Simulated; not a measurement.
## Run report: LiBH$_{4}$, single-point calculation

LiBH$_{4}$ (P1, 12 atoms in the cell), computed with DFT PBE, scalar-relativistic, plane waves, PAW, no spin polarisation.

The structure was made by a generator, so it may or may not be a known phase. Figures and captions count atoms from 1; the log counts them from 0 in places.

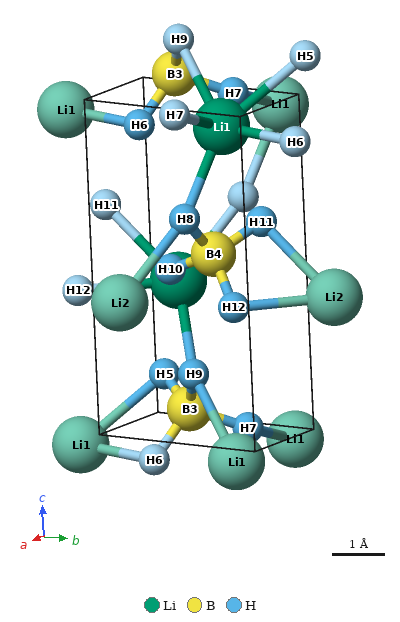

*The structure (ball-and-stick view of the reduced cell, seen slightly off an axis; neighbours outside the cell are drawn fainter; atoms are numbered from 1 in the order of the input).*

## Results in brief

```json
{"quantity": "outcome", "value": "converged"}
{"quantity": "space group (tolerance 0.01 Å)", "value": "P1 (1)"}
{"quantity": "electrons treated", "value": "20"}
{"quantity": "free energy", "value": "−852.0887 eV"}
{"quantity": "Fermi energy", "value": "0.948 eV"}
{"quantity": "gap on the k-point mesh", "value": "6.60 eV"}
{"quantity": "gap on the band path", "value": "6.58 eV"}
{"quantity": "hardware", "value": "4 threads of Arm Neoverse V1, 24 GiB of memory available, shared host"}
{"quantity": "wall time", "value": "25 s (CPU time 97 s)"}
{"quantity": "peak memory", "value": "0.43 GiB"}
```

## Input
```yaml
crystal:
  lattice:
    - [4.1652891875, 0.0051679608, 0.0025705236]
    - [2.0799941595, 3.7110538559, 0.0008015242]
    - [1.059852064, 0.005493095, 6.6112511924]
  atoms:
    - { symbol: Li, position: [0.7032292725, 0.715972677, 0.0720362835] }
    - { symbol: Li, position: [0.4197157244, 0.2841899243, 0.5719095698] }
    - { symbol: B, position: [0.3231067912, 0.3359650734, 0.9491166684] }
    - { symbol: B, position: [0.6605279822, 0.6639496563, 0.4492695896] }
    - { symbol: H, position: [0.6349630171, 0.139017396, 0.8628330628] }
    - { symbol: H, position: [0.2339975392, 0.1854146766, 0.0932651499] }
    - { symbol: H, position: [0.302516005, 0.6103948913, 0.0091260255] }
    - { symbol: H, position: [0.5164970915, 0.5762316057, 0.3336704822] }
    - { symbol: H, position: [0.0921028732, 0.4258010962, 0.8327417497] }
    - { symbol: H, position: [0.9164910724, 0.3883560316, 0.5070766158] }
    - { symbol: H, position: [0.7732867476, 0.8623733628, 0.3627800138] }
    - { symbol: H, position: [0.4235658838, 0.8123336088, 0.5947767889] }
basis:
  ecutwfc: 420
kpoints:
  mp_grid: { grid: [6, 6, 4] }
  band_path: { path: [VBM, CBM], npoints: 2 }
hamiltonian:
  xc: pbe
scf:
  occupations: { method: gaussian, width: 0.02 }
output:
  forces: false
  stress: false
  eigenvalues: true
checkpoint:
  read: start.run
  write: ck
  compress: false
  write_wavefunctions: false
  write_every: 100000
```

Launched with:
```bash
dft run input.yaml --threads 4 --pin off --max-ram 8192MiB --backend cpu --events-out ev --progress --plain --runs-dir out
```

## Output
```
Warning: checkpoint.read: basis.xc_grid differs: saved 2, current 1 (points along each axis for each point of the dense box; where the key is left out runs that use forces, runs that use the stress, dielectric runs by a finite field, finite-displacement phonons, runs of phonons.displacement_patterns under a GGA or a meta-GGA, phonons by method: dfpt, dielectric runs by the response, runs on support functions, runs on PAW files under a meta-GGA or a hybrid on one, runs at kind: all_electron or under a hybrid on a GGA, runs under a text's formulas of a gradient, and runs on PAW files that evaluate rPW86 or Becke's exchange or LYP's correlation can take a finer level, which can go by the root key accuracy; a number is taken as typed: the saved number, typed, holds this deck to the state's level, where the deck is accepted there); the SCF iterates at this deck's level from the saved density; a trajectory continued from that state goes on on another energy surface; basis.xc_grid: 2, typed and accepted, keeps it on the saved one
Engine: dft, aarch64-unknown-linux-gnu
Pseudopotentials: kind: paw
Pseudopotential: Li, paw, valence charge 3, recommended cutoff 420 eV (normal), Li.paw
Pseudopotential: B, paw, valence charge 3, recommended cutoff 420 eV (normal), B.paw
Pseudopotential: H, paw, valence charge 1, recommended cutoff 420 eV (normal), H.paw
Functional definition: PBE
  parameter kappa = 0.804
  parameter beta = 0.06672455060314922
  exchange = pbe_x(kappa = kappa, mu = beta*pi^2/3)
  correlation = pbe_c(beta = beta)
Crystal: 12 atoms, lattice volume = 102.113 Å³
Basis set: ecut = 420 eV, 1985 PW (Γ)
Bands: 22, of which v1, the nominal top of the filled ones, is band 10 counted from 1 (9 counted from 0)
Symmetry: 1 space group operations
Space group: P1 (ITA 1), of the structure as read, at distance tolerance 4.7e-5 Å
k-points: 76 of 144 (time reversal used)
Non-local potential: Li, projectors of the file, l = 0: 3, l = 1: 2, l = 2: 1
Non-local potential: B, projectors of the file, l = 0: 2, l = 1: 2, l = 2: 1
Non-local potential: H, projectors of the file, l = 0: 2, l = 1: 1
PAW form: soft (Blöchl's): semilocal exchange-correlation on the pseudo side does not see the compensation charge
PAW one-centre angular grid: Li, 110 points (default); XC on 64 Gauss nodes
PAW one-centre angular grid: B, 110 points (default); XC on 64 Gauss nodes
PAW one-centre angular grid: H, 110 points (default); XC on 64 Gauss nodes
Initial density: read from a saved state, or passed on in memory by an earlier SCF of this step, an earlier step, the calling program or the single point that the run made first
Initial wavefunctions: pseudopotential atomic-orbital guess
Functional: x = pbe(κ = 0.804, μ = 0.2195149727645171), c = pbe(β = 0.06672455060314922)
iter 1 solved again at ethr=2.05e-8 eV; its pass at ethr=3.10e-3 eV (dr2=4.09e-6 eV) is discarded
SCF iter   1: F=—  HF=-852.088663 eV  |F-HF|=—  |Δ(HF+E_count)|=         —  Δρ=2.98e-6  dr2=5.58e-9  ethr=2.05e-8  ⟨swp⟩=3.2  Hψ=13802  notcnv=0
preconditioner: auto → Resta (q_TF=auto, 2.079 Å⁻¹)  ε∞=2.3  [insulator: Δε(μ)=6.597 eV  Ē_g=12.686 eV  σ=0.020 eV  W_gap=1.00  n_scr=18 (ndim 8)  ℏωp=14.7 eV  f_vac=0.002  D(μ)=0.00/eV (n_scr^D=0)  ε∞_Penn≈2.3]
SCF iter   2: F=-852.088663 eV  HF=-852.088663 eV  |F-HF|=3.58e-9  |Δ(HF+E_count)|=   6.09e-9  Δρ=1.65e-6  dr2=1.73e-9  ethr=2.79e-11  ⟨swp⟩=3.8  Hψ=4348  notcnv=0
SCF 1 converged in 2 iterations: F = -852.088663 eV  dr2 = 1.73e-9
  greatest PAW one-centre occupation: 1.000 electrons in one spin orbital (limit 2), on the Li atom at site 0 (counted from 0), in its partial waves of l = 0
NSCF: frozen V_eff on 112 k-points
NSCF: frozen V_eff on 112 k-points
NSCF: frozen V_eff on 112 k-points
NSCF: frozen V_eff on 112 k-points
NSCF: frozen V_eff on 112 k-points
NSCF: frozen V_eff on 112 k-points
NSCF: frozen V_eff on 79 k-points
NSCF: frozen V_eff on 23 k-points
NSCF: frozen V_eff on 13 k-points
NSCF: frozen V_eff on 21 k-points
NSCF: frozen V_eff on 15 k-points
NSCF: frozen V_eff on 14 k-points
NSCF: frozen V_eff on 6 k-points
NSCF: frozen V_eff on 14 k-points
NSCF: frozen V_eff on 6 k-points
NSCF: frozen V_eff on 3 k-points
SCF converged after 2 iterations
Free energy (F): -852.088663 eV
Harris-Foulkes:  -852.088663 eV  (|F-HF|=3.58e-9)
Internal energy: -852.088663 eV  (E = F + TS)
E sigma→0 (E₀):  -852.088663 eV
Fermi energy:    0.947852 eV
--- Per-component energies (eV) ---
  E_band       = -257.352573
  E_kinetic    = 254.603783
  E_local      = -574.468075  (includes V_loc(G=0)·N_el)
  E_nonlocal   = -30.684720
  E_hartree    = 164.154622
  E_xc         = -159.217421
  E_vxc        = -198.451021  (∫ρ·V_xc dr)
  E_paw        = -203.960686  (= ΣΔE_a)
  E_vpaw       = -36.651376  (= ΣTr[D̂ρ^β])
  E_aug_tail   = -0.010468  (compensation charges beyond the density's cutoff)
  E_ewald      = -302.505699
  E_smearing   = -0.000000  (= −TS)
  E_closure    = -0.000000  (closes the sum)
  Σ components = -852.088663   (vs F -852.088663, Δ=0.00e0)
--- Band table (eV; the first three rows and the last of 76) ---
  k-point 0: bands = ["-45.6023", "-45.5994", "-9.3012", "-8.3356", "-4.7333", "-2.9527", "-2.8402", "-2.5754", "-2.5055", "-2.3504", "4.7101", "5.8795", "5.9331", "6.6135", "7.0146", "7.3194", "7.4146", "8.0161", "8.4042", "9.1820", "9.6986", "10.2537"]
  k-point 1: bands = ["-45.6023", "-45.5994", "-9.1935", "-8.5270", "-4.3839", "-2.9597", "-2.8403", "-2.7944", "-2.5587", "-2.3971", "4.9689", "5.7608", "5.9108", "6.4378", "7.0634", "7.1058", "7.4134", "7.8637", "8.8505", "8.8817", "10.0858", "10.9162"]
  k-point 2: bands = ["-45.6023", "-45.5994", "-8.8987", "-8.8978", "-3.6079", "-3.5992", "-2.8654", "-2.8646", "-2.4915", "-2.4879", "5.4310", "5.4411", "6.1046", "6.1109", "6.9812", "6.9885", "7.5422", "7.5616", "9.0484", "9.0737", "10.5831", "10.6006"]
  k-point 75: bands = ["-45.6020", "-45.5991", "-8.3948", "-8.2139", "-4.6633", "-4.2544", "-3.4434", "-3.1886", "-2.9990", "-2.7439", "4.4402", "4.7811", "5.6886", "6.1827", "7.4337", "7.9282", "8.2326", "9.1558", "10.2503", "10.6059", "11.3647", "11.6827"]
```

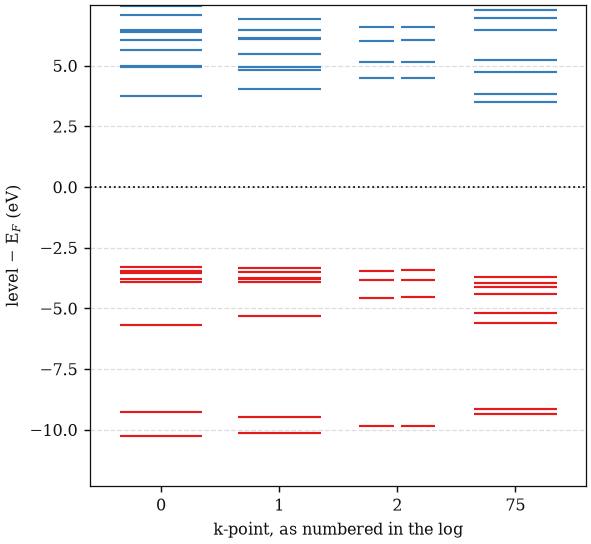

*Kohn–Sham levels near the Fermi level (dotted) at the few k-points that the log prints; levels within 0.02 eV of each other stand side by side.*

Among these points the highest filled and lowest empty levels are 6.79 eV apart; the gap on the full mesh, 6.60 eV, has an edge at a point that isn't printed.
